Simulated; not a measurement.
# GaHCl2: molecular dynamics (part 1 of 3)

GaHCl2, computed with RKS PBE/def2-SVP.

It belongs to a series of runs on one base structure; here: dynamics from the highest image of the converged band. Figures and captions count atoms from 1; the log counts them from 0 in places.

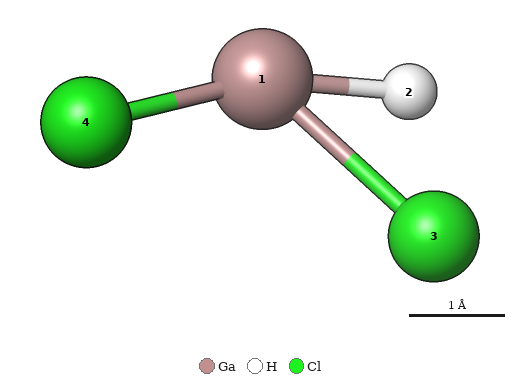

The structure as given in the input (ball-and-stick view, seen at a tilt; atoms are numbered from 1 in the order of the input). Sticks mark near contacts. Bond lengths as drawn: Cl–Ga 2.16 to 2.49 Å and Ga–H 1.63 Å.

### Results in brief

```json
{"quantity": "outcome", "value": "finished"}
{"quantity": "mean temperature over the second half", "value": "3695 K"}
{"quantity": "trajectory", "value": "200 steps, 100 fs"}
{"quantity": "ensemble", "value": "nve"}
{"quantity": "temperature in the input", "value": "300.0 K"}
{"quantity": "time step", "value": "0.5 fs"}
{"quantity": "potential energy (last step)", "value": "−77408.8254 eV"}
{"quantity": "mean-field energy (last step)", "value": "−77408.8254 eV"}
{"quantity": "largest force (length of the vector) (last step)", "value": "2.831 eV/Å"}
{"quantity": "hardware", "value": "1 thread of Intel Xeon (Granite Rapids), 32 GiB of memory available, shared host"}
{"quantity": "wall time", "value": "2.9 min"}
{"quantity": "peak memory", "value": "0.14 GiB"}
```

So short a trajectory is not equilibrated.

### Input file
```yaml
crystal:
  periodic: [false, false, false]
  atoms:
    - { symbol: Ga, position_ang: [-0.29817, 0.0, 0.515498] }
    - { symbol: H, position_ang: [1.007305, 0.0, 1.488093] }
    - { symbol: Cl, position_ang: [2.154169, 0.0, 0.083954] }
    - { symbol: Cl, position_ang: [-1.485804, 0.0, -1.292346] }
basis:
  gaussian: { orbitals: def2-SVP }
hamiltonian:
  xc: pbe
md:
  timestep: 0.5
  n_steps: 200
  ensemble: nve
  temperature: 300.0
  initial_velocities: maxwell_boltzmann
  seed: 9864
```

Launch command:
```bash
dft run input.yaml --threads 1 --pin off --max-ram 2048MiB --backend cpu --events-out ev --progress --plain --runs-dir out
```

### The program's output
```
Engine: dft, x86_64-unknown-linux-gnu
Functional definition: PBE
  parameter kappa = 0.804
  parameter beta = 0.06672455060314922
  exchange = pbe_x(kappa = kappa, mu = beta*pi^2/3)
  correlation = pbe_c(beta = beta)
803 factors; their error is unknown
mean field evaluation 1: about -77405.5806 eV, gradient 3.4e1 eV
mean field evaluation 2: about -77383.7705 eV, gradient 9.4e1 eV
mean field evaluation 4: about -77407.4181 eV, gradient 9.3e0 eV
mean field evaluation 8: about -77407.7413 eV, gradient 4.0e-2 eV
mean field evaluation 16: about -77407.6982 eV, gradient 1.9e-5 eV
mean field -77407.69820694 eV, -2844.6804402829 hartree, gradient 1.9e-5 eV, S^2 0.000000; 0 other end points of the search recorded, 0 dependent functions left out
the calculation of the forces begins
reference -77407.69823812 eV, -2844.6804414286 hartree; 33, 33 occupied and 40, 40 virtual orbitals, 803 factors
md step     0: t =     0.00 fs  T =   300.0 K  F+E_penalty+E_count = -77407.69820694 eV  E_kin = 0.077556 eV  conserved = -77407.62065095 eV  (28 SCF iters)
these checks for a lower state are left out or cut short: starts, cluster_reference, orbital_swaps, neighbouring_geometries, increment
803 factors; their error is unknown
mean field -77407.69706341 eV, -2844.6803982589 hartree, gradient 4.3e-5 eV, S^2 0.000000; 0 other end points of the search recorded, 0 dependent functions left out
the calculation of the forces begins
reference -77407.69709461 eV, -2844.6803994052 hartree; 33, 33 occupied and 40, 40 virtual orbitals, 803 factors
md step     1: t =     0.50 fs  T =   295.6 K  F+E_penalty+E_count = -77407.69706341 eV  E_kin = 0.076411 eV  conserved = -77407.62065277 eV  (27 SCF iters)
[... from here on the SCF iterations and repeated set-up lines of each step are left out, up to the last step ...]
md step     2: t =     1.00 fs  T =   282.0 K  F+E_penalty+E_count = -77407.69354098 eV  E_kin = 0.072901 eV  conserved = -77407.62063958 eV  (27 SCF iters)
md step     3: t =     1.50 fs  T =   260.2 K  F+E_penalty+E_count = -77407.68788892 eV  E_kin = 0.067280 eV  conserved = -77407.62060918 eV  (27 SCF iters)
md step     4: t =     2.00 fs  T =   232.3 K  F+E_penalty+E_count = -77407.68062439 eV  E_kin = 0.060061 eV  conserved = -77407.62056334 eV  (27 SCF iters)
md step     5: t =     2.50 fs  T =   201.1 K  F+E_penalty+E_count = -77407.67250236 eV  E_kin = 0.051996 eV  conserved = -77407.62050617 eV  (27 SCF iters)
md step     6: t =     3.00 fs  T =   170.2 K  F+E_penalty+E_count = -77407.66444383 eV  E_kin = 0.043998 eV  conserved = -77407.62044537 eV  (27 SCF iters)
md step     7: t =     3.50 fs  T =   143.2 K  F+E_penalty+E_count = -77407.65741910 eV  E_kin = 0.037029 eV  conserved = -77407.62038985 eV  (27 SCF iters)
md step     8: t =     4.00 fs  T =   123.6 K  F+E_penalty+E_count = -77407.65230648 eV  E_kin = 0.031957 eV  conserved = -77407.62034902 eV  (27 SCF iters)
md step     9: t =     4.50 fs  T =   113.8 K  F+E_penalty+E_count = -77407.64974891 eV  E_kin = 0.029419 eV  conserved = -77407.62033018 eV  (27 SCF iters)
md step    10: t =     5.00 fs  T =   114.9 K  F+E_penalty+E_count = -77407.65004217 eV  E_kin = 0.029705 eV  conserved = -77407.62033685 eV  (26 SCF iters)
md step    11: t =     5.50 fs  T =   126.5 K  F+E_penalty+E_count = -77407.65308128 eV  E_kin = 0.032713 eV  conserved = -77407.62036780 eV  (26 SCF iters)
md step    12: t =     6.00 fs  T =   146.8 K  F+E_penalty+E_count = -77407.65837935 eV  E_kin = 0.037962 eV  conserved = -77407.62041737 eV  (27 SCF iters)
md step    13: t =     6.50 fs  T =   172.8 K  F+E_penalty+E_count = -77407.66515385 eV  E_kin = 0.044677 eV  conserved = -77407.62047685 eV  (27 SCF iters)
md step    14: t =     7.00 fs  T =   200.8 K  F+E_penalty+E_count = -77407.67245948 eV  E_kin = 0.051923 eV  conserved = -77407.62053697 eV  (26 SCF iters)
md step    15: t =     7.50 fs  T =   227.2 K  F+E_penalty+E_count = -77407.67933453 eV  E_kin = 0.058746 eV  conserved = -77407.62058882 eV  (27 SCF iters)
md step    16: t =     8.00 fs  T =   248.8 K  F+E_penalty+E_count = -77407.68493480 eV  E_kin = 0.064308 eV  conserved = -77407.62062682 eV  (27 SCF iters)
md step    17: t =     8.50 fs  T =   263.0 K  F+E_penalty+E_count = -77407.68862804 eV  E_kin = 0.067980 eV  conserved = -77407.62064781 eV  (26 SCF iters)
md step    18: t =     9.00 fs  T =   268.4 K  F+E_penalty+E_count = -77407.69004629 eV  E_kin = 0.069393 eV  conserved = -77407.62065282 eV  (26 SCF iters)
md step    19: t =     9.50 fs  T =   264.8 K  F+E_penalty+E_count = -77407.68908816 eV  E_kin = 0.068447 eV  conserved = -77407.62064117 eV  (26 SCF iters)
md step    20: t =    10.00 fs  T =   252.5 K  F+E_penalty+E_count = -77407.68590035 eV  E_kin = 0.065282 eV  conserved = -77407.62061793 eV  (27 SCF iters)
md step    21: t =    10.50 fs  T =   233.0 K  F+E_penalty+E_count = -77407.68082212 eV  E_kin = 0.060236 eV  conserved = -77407.62058594 eV  (27 SCF iters)
md step    22: t =    11.00 fs  T =   208.0 K  F+E_penalty+E_count = -77407.67433229 eV  E_kin = 0.053783 eV  conserved = -77407.62054947 eV  (27 SCF iters)
md step    23: t =    11.50 fs  T =   179.8 K  F+E_penalty+E_count = -77407.66698897 eV  E_kin = 0.046477 eV  conserved = -77407.62051161 eV  (27 SCF iters)
md step    24: t =    12.00 fs  T =   150.5 K  F+E_penalty+E_count = -77407.65937843 eV  E_kin = 0.038903 eV  conserved = -77407.62047516 eV  (27 SCF iters)
md step    25: t =    12.50 fs  T =   122.3 K  F+E_penalty+E_count = -77407.65207096 eV  E_kin = 0.031629 eV  conserved = -77407.62044224 eV  (27 SCF iters)
md step    26: t =    13.00 fs  T =    97.4 K  F+E_penalty+E_count = -77407.64558643 eV  E_kin = 0.025172 eV  conserved = -77407.62041425 eV  (27 SCF iters)
md step    27: t =    13.50 fs  T =    77.3 K  F+E_penalty+E_count = -77407.64036894 eV  E_kin = 0.019977 eV  conserved = -77407.62039229 eV  (26 SCF iters)
md step    28: t =    14.00 fs  T =    63.4 K  F+E_penalty+E_count = -77407.63676847 eV  E_kin = 0.016391 eV  conserved = -77407.62037705 eV  (23 SCF iters)
md step    29: t =    14.50 fs  T =    56.7 K  F+E_penalty+E_count = -77407.63502862 eV  E_kin = 0.014660 eV  conserved = -77407.62036897 eV  (23 SCF iters)
md step    30: t =    15.00 fs  T =    57.7 K  F+E_penalty+E_count = -77407.63527877 eV  E_kin = 0.014910 eV  conserved = -77407.62036828 eV  (24 SCF iters)
md step    31: t =    15.50 fs  T =    66.4 K  F+E_penalty+E_count = -77407.63752985 eV  E_kin = 0.017155 eV  conserved = -77407.62037509 eV  (24 SCF iters)
md step    32: t =    16.00 fs  T =    82.3 K  F+E_penalty+E_count = -77407.64167284 eV  E_kin = 0.021283 eV  conserved = -77407.62038938 eV  (27 SCF iters)
md step    33: t =    16.50 fs  T =   104.7 K  F+E_penalty+E_count = -77407.64748042 eV  E_kin = 0.027070 eV  conserved = -77407.62041086 eV  (27 SCF iters)
md step    34: t =    17.00 fs  T =   132.2 K  F+E_penalty+E_count = -77407.65461247 eV  E_kin = 0.034173 eV  conserved = -77407.62043910 eV  (27 SCF iters)
md step    35: t =    17.50 fs  T =   163.1 K  F+E_penalty+E_count = -77407.66262631 eV  E_kin = 0.042153 eV  conserved = -77407.62047310 eV  (27 SCF iters)
md step    36: t =    18.00 fs  T =   195.3 K  F+E_penalty+E_count = -77407.67099454 eV  E_kin = 0.050483 eV  conserved = -77407.62051130 eV  (27 SCF iters)
md step    37: t =    18.50 fs  T =   226.6 K  F+E_penalty+E_count = -77407.67913239 eV  E_kin = 0.058581 eV  conserved = -77407.62055125 eV  (27 SCF iters)
md step    38: t =    19.00 fs  T =   254.7 K  F+E_penalty+E_count = -77407.68643817 eV  E_kin = 0.065848 eV  conserved = -77407.62058984 eV  (27 SCF iters)
md step    39: t =    19.50 fs  T =   277.4 K  F+E_penalty+E_count = -77407.69234645 eV  E_kin = 0.071724 eV  conserved = -77407.62062207 eV  (26 SCF iters)
md step    40: t =    20.00 fs  T =   293.0 K  F+E_penalty+E_count = -77407.69639851 eV  E_kin = 0.075756 eV  conserved = -77407.62064233 eV  (26 SCF iters)
md step    41: t =    20.50 fs  T =   300.5 K  F+E_penalty+E_count = -77407.69832682 eV  E_kin = 0.077679 eV  conserved = -77407.62064732 eV  (27 SCF iters)
md step    42: t =    21.00 fs  T =   299.8 K  F+E_penalty+E_count = -77407.69813371 eV  E_kin = 0.077503 eV  conserved = -77407.62063047 eV  (26 SCF iters)
md step    43: t =    21.50 fs  T =   292.4 K  F+E_penalty+E_count = -77407.69617021 eV  E_kin = 0.075582 eV  conserved = -77407.62058845 eV  (26 SCF iters)
md step    44: t =    22.00 fs  T =   281.0 K  F+E_penalty+E_count = -77407.69317748 eV  E_kin = 0.072655 eV  conserved = -77407.62052219 eV  (25 SCF iters)
md step    45: t =    22.50 fs  T =   270.1 K  F+E_penalty+E_count = -77407.69027034 eV  E_kin = 0.069834 eV  conserved = -77407.62043639 eV  (26 SCF iters)
md step    46: t =    23.00 fs  T =   265.0 K  F+E_penalty+E_count = -77407.68884962 eV  E_kin = 0.068507 eV  conserved = -77407.62034228 eV  (26 SCF iters)
md step    47: t =    23.50 fs  T =   271.5 K  F+E_penalty+E_count = -77407.69042992 eV  E_kin = 0.070176 eV  conserved = -77407.62025397 eV  (26 SCF iters)
md step    48: t =    24.00 fs  T =   294.8 K  F+E_penalty+E_count = -77407.69641187 eV  E_kin = 0.076224 eV  conserved = -77407.62018805 eV  (26 SCF iters)
md step    49: t =    24.50 fs  T =   339.2 K  F+E_penalty+E_count = -77407.70783568 eV  E_kin = 0.087678 eV  conserved = -77407.62015770 eV  (26 SCF iters)
md step    50: t =    25.00 fs  T =   406.2 K  F+E_penalty+E_count = -77407.72518425 eV  E_kin = 0.105015 eV  conserved = -77407.62016933 eV  (26 SCF iters)
md step    51: t =    25.50 fs  T =   495.4 K  F+E_penalty+E_count = -77407.74829208 eV  E_kin = 0.128072 eV  conserved = -77407.62022029 eV  (25 SCF iters)
md step    52: t =    26.00 fs  T =   603.8 K  F+E_penalty+E_count = -77407.77639170 eV  E_kin = 0.156092 eV  conserved = -77407.62029956 eV  (25 SCF iters)
md step    53: t =    26.50 fs  T =   726.8 K  F+E_penalty+E_count = -77407.80828734 eV  E_kin = 0.187897 eV  conserved = -77407.62039081 eV  (25 SCF iters)
md step    54: t =    27.00 fs  T =   859.2 K  F+E_penalty+E_count = -77407.84260786 eV  E_kin = 0.222131 eV  conserved = -77407.62047680 eV  (25 SCF iters)
md step    55: t =    27.50 fs  T =   996.2 K  F+E_penalty+E_count = -77407.87807244 eV  E_kin = 0.257528 eV  conserved = -77407.62054452 eV  (25 SCF iters)
md step    56: t =    28.00 fs  T =  1133.8 K  F+E_penalty+E_count = -77407.91370279 eV  E_kin = 0.293117 eV  conserved = -77407.62058557 eV  (25 SCF iters)
md step    57: t =    28.50 fs  T =  1270.1 K  F+E_penalty+E_count = -77407.94895124 eV  E_kin = 0.328353 eV  conserved = -77407.62059863 eV  (26 SCF iters)
md step    58: t =    29.00 fs  T =  1404.7 K  F+E_penalty+E_count = -77407.98372976 eV  E_kin = 0.363143 eV  conserved = -77407.62058683 eV  (26 SCF iters)
md step    59: t =    29.50 fs  T =  1538.8 K  F+E_penalty+E_count = -77408.01836101 eV  E_kin = 0.397803 eV  conserved = -77407.62055751 eV  (26 SCF iters)
md step    60: t =    30.00 fs  T =  1674.7 K  F+E_penalty+E_count = -77408.05347243 eV  E_kin = 0.432952 eV  conserved = -77407.62052040 eV  (25 SCF iters)
md step    61: t =    30.50 fs  T =  1815.6 K  F+E_penalty+E_count = -77408.08986149 eV  E_kin = 0.469381 eV  conserved = -77407.62048048 eV  (26 SCF iters)
md step    62: t =    31.00 fs  T =  1964.8 K  F+E_penalty+E_count = -77408.12837734 eV  E_kin = 0.507931 eV  conserved = -77407.62044643 eV  (25 SCF iters)
md step    63: t =    31.50 fs  T =  2125.1 K  F+E_penalty+E_count = -77408.16980322 eV  E_kin = 0.549380 eV  conserved = -77407.62042281 eV  (27 SCF iters)
md step    64: t =    32.00 fs  T =  2299.1 K  F+E_penalty+E_count = -77408.21477390 eV  E_kin = 0.594360 eV  conserved = -77407.62041363 eV  (25 SCF iters)
md step    65: t =    32.50 fs  T =  2488.4 K  F+E_penalty+E_count = -77408.26371289 eV  E_kin = 0.643293 eV  conserved = -77407.62042025 eV  (25 SCF iters)
md step    66: t =    33.00 fs  T =  2693.6 K  F+E_penalty+E_count = -77408.31680112 eV  E_kin = 0.696358 eV  conserved = -77407.62044286 eV  (25 SCF iters)
md step    67: t =    33.50 fs  T =  2914.6 K  F+E_penalty+E_count = -77408.37396897 eV  E_kin = 0.753489 eV  conserved = -77407.62048019 eV  (24 SCF iters)
md step    68: t =    34.00 fs  T =  3150.2 K  F+E_penalty+E_count = -77408.43490847 eV  E_kin = 0.814379 eV  conserved = -77407.62052992 eV  (25 SCF iters)
md step    69: t =    34.50 fs  T =  3398.2 K  F+E_penalty+E_count = -77408.49910201 eV  E_kin = 0.878513 eV  conserved = -77407.62058892 eV  (24 SCF iters)
md step    70: t =    35.00 fs  T =  3656.2 K  F+E_penalty+E_count = -77408.56586239 eV  E_kin = 0.945208 eV  conserved = -77407.62065445 eV  (24 SCF iters)
md step    71: t =    35.50 fs  T =  3921.0 K  F+E_penalty+E_count = -77408.63437153 eV  E_kin = 1.013647 eV  conserved = -77407.62072428 eV  (25 SCF iters)
md step    72: t =    36.00 fs  T =  4188.9 K  F+E_penalty+E_count = -77408.70371604 eV  E_kin = 1.082920 eV  conserved = -77407.62079566 eV  (24 SCF iters)
md step    73: t =    36.50 fs  T =  4456.4 K  F+E_penalty+E_count = -77408.77292682 eV  E_kin = 1.152061 eV  conserved = -77407.62086625 eV  (25 SCF iters)
md step    74: t =    37.00 fs  T =  4719.5 K  F+E_penalty+E_count = -77408.84101425 eV  E_kin = 1.220080 eV  conserved = -77407.62093431 eV  (24 SCF iters)
md step    75: t =    37.50 fs  T =  4974.5 K  F+E_penalty+E_count = -77408.90699799 eV  E_kin = 1.286000 eV  conserved = -77407.62099823 eV  (25 SCF iters)
md step    76: t =    38.00 fs  T =  5217.7 K  F+E_penalty+E_count = -77408.96993364 eV  E_kin = 1.348877 eV  conserved = -77407.62105711 eV  (25 SCF iters)
md step    77: t =    38.50 fs  T =  5445.7 K  F+E_penalty+E_count = -77409.02893182 eV  E_kin = 1.407822 eV  conserved = -77407.62111006 eV  (24 SCF iters)
md step    78: t =    39.00 fs  T =  5655.4 K  F+E_penalty+E_count = -77409.08317904 eV  E_kin = 1.462023 eV  conserved = -77407.62115608 eV  (25 SCF iters)
md step    79: t =    39.50 fs  T =  5843.9 K  F+E_penalty+E_count = -77409.13195430 eV  E_kin = 1.510759 eV  conserved = -77407.62119538 eV  (25 SCF iters)
md step    80: t =    40.00 fs  T =  6008.9 K  F+E_penalty+E_count = -77409.17463534 eV  E_kin = 1.553408 eV  conserved = -77407.62122736 eV  (25 SCF iters)
md step    81: t =    40.50 fs  T =  6148.3 K  F+E_penalty+E_count = -77409.21070703 eV  E_kin = 1.589454 eV  conserved = -77407.62125274 eV  (25 SCF iters)
md step    82: t =    41.00 fs  T =  6260.6 K  F+E_penalty+E_count = -77409.23976138 eV  E_kin = 1.618490 eV  conserved = -77407.62127123 eV  (25 SCF iters)
md step    83: t =    41.50 fs  T =  6344.6 K  F+E_penalty+E_count = -77409.26150096 eV  E_kin = 1.640217 eV  conserved = -77407.62128399 eV  (24 SCF iters)
md step    84: t =    42.00 fs  T =  6399.7 K  F+E_penalty+E_count = -77409.27573212 eV  E_kin = 1.654441 eV  conserved = -77407.62129077 eV  (24 SCF iters)
md step    85: t =    42.50 fs  T =  6425.3 K  F+E_penalty+E_count = -77409.28236536 eV  E_kin = 1.661074 eV  conserved = -77407.62129176 eV  (25 SCF iters)
md step    86: t =    43.00 fs  T =  6421.7 K  F+E_penalty+E_count = -77409.28141413 eV  E_kin = 1.660127 eV  conserved = -77407.62128704 eV  (25 SCF iters)
```
